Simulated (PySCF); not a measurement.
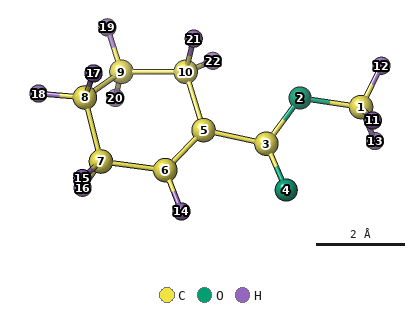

*The input geometry (ball-and-stick view, seen at an oblique angle; atoms are numbered from 1 in the order of the input).*

**C8H12O2: geometry relaxation**

- system: C8H12O2 (18448-47-0), SMILES COC(=O)C1=CCCCC1
- method: PBE0-D3(BJ)/ma-def2-SVP geometry optimisation, gas phase (PySCF 2.14.0)

Output
```
step   0  E = -461.69415618  max force = 0.011973
step   1  E = -461.69587990  max force = 0.002100
step   2  E = -461.69586428  max force = 0.000600
step   3  E = -461.69591845  max force = 0.000593
step   4  E = -461.69591882  max force = 0.000233
optimisation converged
```

Trajectory as extended XYZ (Å, eV, eV/Å), 5 frames, from step=0 to step=4
```
22
Properties=species:S:1:pos:R:3:forces:R:3 step=0 energy=-12563.33791
C     3.7614   -0.1126   -0.6516   -0.3462   0.0249   0.0513
O     2.3538   -0.2774   -0.6991   -0.0484   0.1010   0.1344
C     1.6506    0.4250    0.2084    0.1577   0.1229   0.0624
O     2.1738    1.1493    1.0221    0.1630   0.0083   0.0000
C     0.1948    0.2120    0.0747    0.2774  -0.3703  -0.4413
C    -0.6250    0.9385    0.8374   -0.4318   0.0968   0.1838
C    -2.1112    0.8534    0.7773    0.1877  -0.2165  -0.6157
C    -2.5812    0.1178   -0.4753    0.2349  -0.3247   0.5279
C    -1.7589   -1.1522   -0.6629    0.2052   0.5960  -0.3078
C    -0.2987   -0.7928   -0.9256   -0.4685  -0.0060   0.4245
H     4.0253    0.9409   -0.7687    0.1005   0.2397  -0.0318
H     4.1646   -0.7010   -1.4721    0.1223  -0.1757  -0.2271
H     4.1546   -0.4660    0.3045    0.1275  -0.0836   0.2166
H    -0.1957    1.6324    1.5474    0.3147   0.2744   0.2979
H    -2.5342    1.8602    0.8140   -0.1554   0.3050   0.1178
H    -2.4633    0.3293    1.6723   -0.1727  -0.0770   0.3411
H    -2.4497    0.7625   -1.3467   -0.0354   0.2317  -0.3241
H    -3.6422   -0.1231   -0.3901   -0.3567  -0.0010  -0.0422
H    -2.1490   -1.7390   -1.4961   -0.1290  -0.2608  -0.2011
H    -1.8269   -1.7608    0.2412   -0.0566  -0.2892   0.2839
H    -0.1917   -0.3720   -1.9298    0.1052   0.0196  -0.3635
H     0.3280   -1.6855   -0.8847    0.2047  -0.2153  -0.0872
22
Properties=species:S:1:pos:R:3:forces:R:3 step=1 energy=-12563.38481
C     3.7819   -0.1291   -0.5852    0.0534   0.0030  -0.0209
O     2.3776   -0.2947   -0.6407   -0.0009   0.0093  -0.0110
C     1.6565    0.4589    0.2043   -0.0003  -0.0456  -0.0308
O     2.1676    1.2335    0.9786   -0.0071   0.0146   0.0221
C     0.1988    0.2179    0.0497   -0.0353   0.0501   0.0773
C    -0.6273    0.9431    0.8257    0.0662   0.0235  -0.0008
C    -2.1146    0.8558    0.7585   -0.0653   0.0180   0.1080
C    -2.6020    0.1065   -0.4744   -0.0317   0.0532  -0.1078
C    -1.7674   -1.1452   -0.7038   -0.0464  -0.1041   0.0642
C    -0.3041   -0.7955   -0.9409    0.0868  -0.0054  -0.1058
H     4.0582    0.9279   -0.7174   -0.0105  -0.0205  -0.0026
H     4.1955   -0.7359   -1.4003   -0.0107   0.0084   0.0296
H     4.1792   -0.4729    0.3822   -0.0155   0.0059  -0.0091
H    -0.1708    1.6377    1.5404   -0.0245  -0.0217  -0.0233
H    -2.5421    1.8737    0.8014    0.0138  -0.0397  -0.0059
H    -2.4770    0.3569    1.6805    0.0177   0.0380  -0.0404
H    -2.5138    0.7645   -1.3595   -0.0202  -0.0306   0.0521
H    -3.6713   -0.1412   -0.3745    0.0304   0.0016   0.0022
H    -2.1584   -1.7288   -1.5529    0.0133   0.0211   0.0201
H    -1.8469   -1.7971    0.1873    0.0059   0.0242  -0.0624
H    -0.1664   -0.3995   -1.9656    0.0054  -0.0265   0.0450
H     0.3266   -1.6978   -0.8969   -0.0244   0.0232   0.0000
22
Properties=species:S:1:pos:R:3:forces:R:3 step=2 energy=-12563.38439
C     3.7780   -0.0458   -0.6308    0.0145  -0.0251   0.0166
O     2.3734   -0.2115   -0.6947    0.0023  -0.0306  -0.0022
C     1.6557    0.4380    0.2347   -0.0194   0.0000   0.0015
O     2.1677    1.1323    1.0816    0.0027   0.0114  -0.0093
C     0.1980    0.1970    0.0729    0.0077   0.0249   0.0095
C    -0.6331    0.9163    0.8485    0.0090  -0.0032  -0.0054
C    -2.1214    0.8297    0.7700   -0.0018   0.0134   0.0288
C    -2.6003    0.0868   -0.4724   -0.0129   0.0113  -0.0272
C    -1.7603   -1.1611   -0.7110   -0.0078  -0.0273   0.0257
C    -0.2941   -0.8063   -0.9349    0.0107   0.0103  -0.0309
H     4.0557    1.0082   -0.7800   -0.0058   0.0032  -0.0007
H     4.1966   -0.6663   -1.4322   -0.0028   0.0146   0.0043
H     4.1658   -0.3724    0.3461   -0.0067   0.0080  -0.0176
H    -0.1824    1.6053    1.5713   -0.0134  -0.0149  -0.0037
H    -2.5481    1.8471    0.8120    0.0057  -0.0156  -0.0026
H    -2.4904    0.3304    1.6873    0.0024   0.0031  -0.0110
H    -2.5157    0.7523   -1.3503   -0.0034  -0.0062   0.0167
H    -3.6679   -0.1677   -0.3761    0.0159  -0.0008   0.0004
H    -2.1449   -1.7339   -1.5698    0.0074   0.0117   0.0057
H    -1.8437   -1.8245    0.1691    0.0007   0.0055  -0.0185
H    -0.1464   -0.4030   -1.9538    0.0016  -0.0002   0.0166
H     0.3353   -1.7091   -0.8930   -0.0063   0.0065   0.0033
22
Properties=species:S:1:pos:R:3:forces:R:3 step=3 energy=-12563.38586
C     3.7816   -0.0791   -0.6009   -0.0155   0.0065   0.0028
O     2.3768   -0.2462   -0.6666    0.0015  -0.0110   0.0063
C     1.6543    0.4510    0.2243    0.0045   0.0158   0.0151
O     2.1633    1.1833    1.0407   -0.0034  -0.0011  -0.0107
C     0.1969    0.2100    0.0640    0.0105  -0.0102  -0.0272
C    -0.6352    0.9236    0.8431   -0.0159  -0.0124   0.0022
C    -2.1236    0.8306    0.7692    0.0197  -0.0017  -0.0295
C    -2.6025    0.0907   -0.4759    0.0095  -0.0151   0.0234
C    -1.7582   -1.1536   -0.7219    0.0103   0.0302  -0.0106
C    -0.2929   -0.7924   -0.9465   -0.0259  -0.0041   0.0305
H     4.0572    0.9740   -0.7585    0.0028   0.0016   0.0005
H     4.2025   -0.7055   -1.3957    0.0021  -0.0041  -0.0044
H     4.1667   -0.3966    0.3793    0.0035   0.0008   0.0040
H    -0.1870    1.6105    1.5684    0.0042   0.0040   0.0054
H    -2.5539    1.8455    0.8148   -0.0038   0.0081   0.0021
H    -2.4880    0.3272    1.6850   -0.0045  -0.0114   0.0106
H    -2.5237    0.7602   -1.3499    0.0010   0.0103  -0.0114
H    -3.6680   -0.1695   -0.3772   -0.0057  -0.0016   0.0002
H    -2.1414   -1.7214   -1.5839   -0.0017  -0.0017  -0.0071
H    -1.8384   -1.8223    0.1531   -0.0006  -0.0109   0.0109
H    -0.1466   -0.3862   -1.9633    0.0010   0.0097  -0.0133
H     0.3383   -1.6933   -0.9061    0.0060  -0.0014   0.0001
22
Properties=species:S:1:pos:R:3:forces:R:3 step=4 energy=-12563.38587
C     3.7881   -0.1008   -0.5498   -0.0036   0.0005  -0.0060
O     2.3847   -0.2740   -0.6237   -0.0054   0.0120   0.0024
C     1.6501    0.4691    0.2191    0.0039   0.0007  -0.0009
O     2.1482    1.2424    1.0036   -0.0019  -0.0051   0.0036
C     0.1948    0.2210    0.0517   -0.0007  -0.0033   0.0004
C    -0.6422    0.9266    0.8331   -0.0039  -0.0037  -0.0020
C    -2.1295    0.8246    0.7589    0.0042  -0.0009  -0.0102
C    -2.6045    0.0885   -0.4894    0.0048  -0.0048   0.0092
C    -1.7533   -1.1493   -0.7422    0.0022   0.0103  -0.0047
C    -0.2894   -0.7809   -0.9614   -0.0037  -0.0047   0.0066
H     4.0620    0.9505   -0.7212    0.0013   0.0022  -0.0017
H     4.2169   -0.7385   -1.3315    0.0043  -0.0045   0.0023
H     4.1673   -0.4023    0.4379    0.0002   0.0012   0.0051
H    -0.1979    1.6134    1.5610    0.0005   0.0043   0.0030
H    -2.5661    1.8367    0.8106   -0.0031   0.0038   0.0011
H    -2.4905    0.3138    1.6724   -0.0011  -0.0048   0.0017
H    -2.5301    0.7634   -1.3601    0.0016   0.0035  -0.0047
H    -3.6684   -0.1784   -0.3917   -0.0038  -0.0018  -0.0010
H    -2.1323   -1.7127   -1.6091    0.0000  -0.0022  -0.0043
H    -1.8322   -1.8253    0.1278    0.0000  -0.0031   0.0039
H    -0.1429   -0.3700   -1.9769    0.0000   0.0029  -0.0036
H     0.3462   -1.6786   -0.9230    0.0041  -0.0022  -0.0002
```

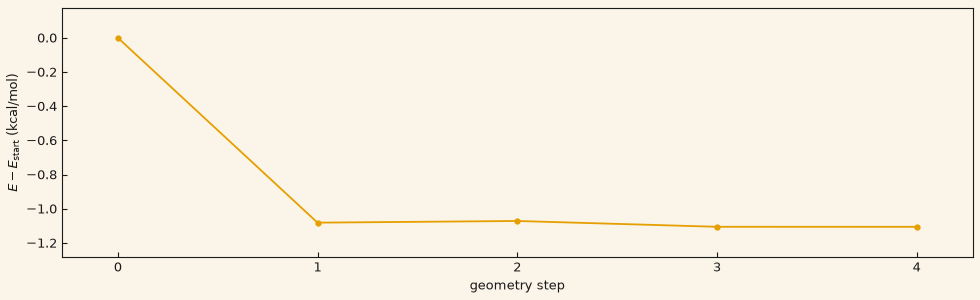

*Progress of the relaxation, step by step (steps are counted from 0).*

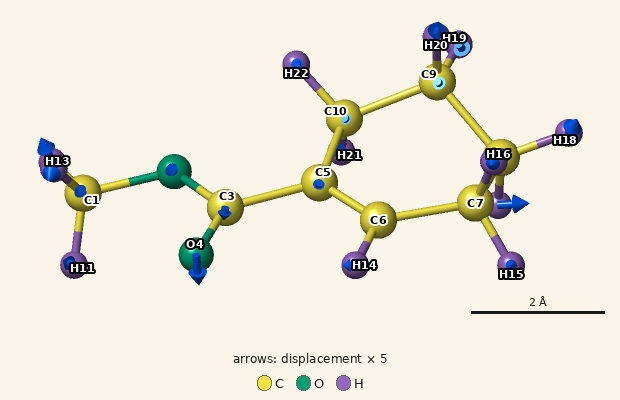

*The starting structure with the displacements as blue arrows, magnified 5 times (ball-and-stick view, seen at a tilt). The two geometries are laid on each other by the best rigid fit.*

After 4 geometry steps the energy has fallen by 1.11 kcal/mol. The largest force component goes from 0.62 to 0.012 eV/Å. The atom that moves furthest after the best rigid fit is O4 (0.11 Å). By element the largest moves are O 0.11 Å, H 0.11 Å, C 0.04 Å. Distances before and after: C6–H14 1.082 → 1.095 Å, C7–H16 1.095 → 1.107 Å, C10–H21 1.094 → 1.105 Å, C5–C6 1.335 → 1.345 Å. (Atoms are counted from 1 in the order of the input.)

This output came from the following input.

The input
```
{"job": {"xc": "PBE0", "basis": "ma-def2-SVP", "d3": "d3bj", "grid": 1, "kind": "geom"}, "charge": 0, "multiplicity": 1}
C      3.761363    -0.112597    -0.651567
O      2.353845    -0.277436    -0.699064
C      1.650647     0.424975     0.208448
O      2.173829     1.149264     1.022147
C      0.194759     0.211975     0.074670
C     -0.625009     0.938504     0.837391
C     -2.111236     0.853420     0.777326
C     -2.581221     0.117786    -0.475291
C     -1.758862    -1.152247    -0.662941
C     -0.298733    -0.792789    -0.925602
H      4.025308     0.940909    -0.768714
H      4.164597    -0.701014    -1.472077
H      4.154611    -0.465957     0.304459
H     -0.195702     1.632404     1.547438
H     -2.534239     1.860243     0.814028
H     -2.463264     0.329289     1.672334
H     -2.449752     0.762480    -1.346670
H     -3.642166    -0.123130    -0.390053
H     -2.149018    -1.739049    -1.496063
H     -1.826897    -1.760762     0.241213
H     -0.191675    -0.372023    -1.929769
H      0.327993    -1.685475    -0.884715
```

The first line tells a small driver script what to run in PySCF; the rest is the geometry in Å.

Launch command:
```bash
OMP_NUM_THREADS=1 python <driver script> task.json out
```

Results in brief

```csv
quantity,value
outcome,converged
total energy,−461.695919 hartree
dipole moment,2.09 D
point group,C1
hardware,"1 CPU thread, shared host"
wall time,2.3 min
peak memory,1.4 GiB
```

Hardware used: one thread of Arm Neoverse V2. The machine was shared with other jobs.
